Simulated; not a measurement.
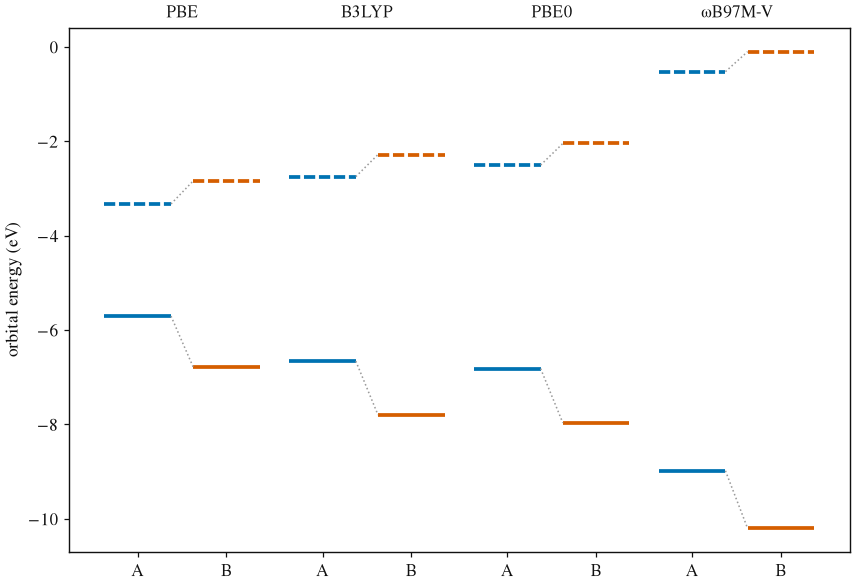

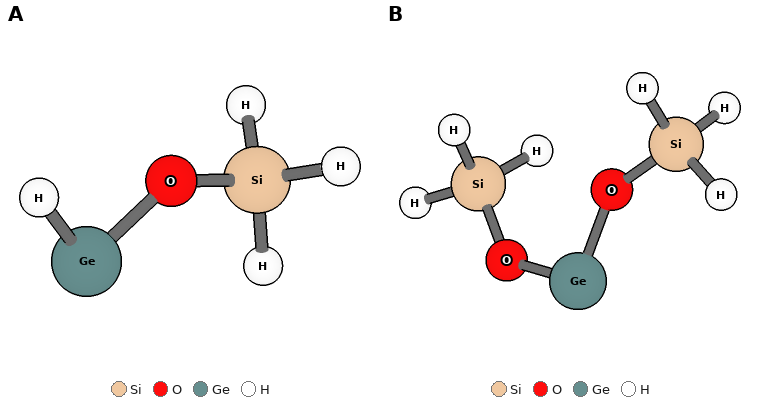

One change: A, GeSiH₄O (SMILES [SiH3][O][GeH]), becomes B, GeSi₂H₆O₂ (SMILES [SiH3][O][Ge][O][SiH3]). H on Ge is replaced by SiH₃O (bound through O). HOMO (solid) and LUMO (dashed) computed in def2-TZVPP at PBE0-D4/def2-TZVP geometries, both minima by their frequencies, gas phase.

Q: What does the change do to HOMO and LUMO?

A: PBE: the HOMO falls by 1.08 eV, the LUMO rises by 0.49 eV, and the separation goes from 2.38 to 3.95 eV. B3LYP: the HOMO falls by 1.14 eV, the LUMO rises by 0.47 eV, and the separation goes from 3.91 to 5.52 eV. PBE0: the HOMO falls by 1.15 eV, the LUMO rises by 0.46 eV, and the separation goes from 4.31 to 5.92 eV. ωB97M-V: the HOMO falls by 1.22 eV, the LUMO rises by 0.42 eV, and the separation goes from 8.46 to 10.10 eV.

Q: Do the functionals agree on the effect?

A: They agree on the direction for both levels; the HOMO shift lies between −1.22 and −1.08 eV and the LUMO shift between 0.42 and 0.49 eV, while the separations themselves differ by up to 6.2 eV between functionals.

Known limits of this run: one conformer of each flexible molecule.
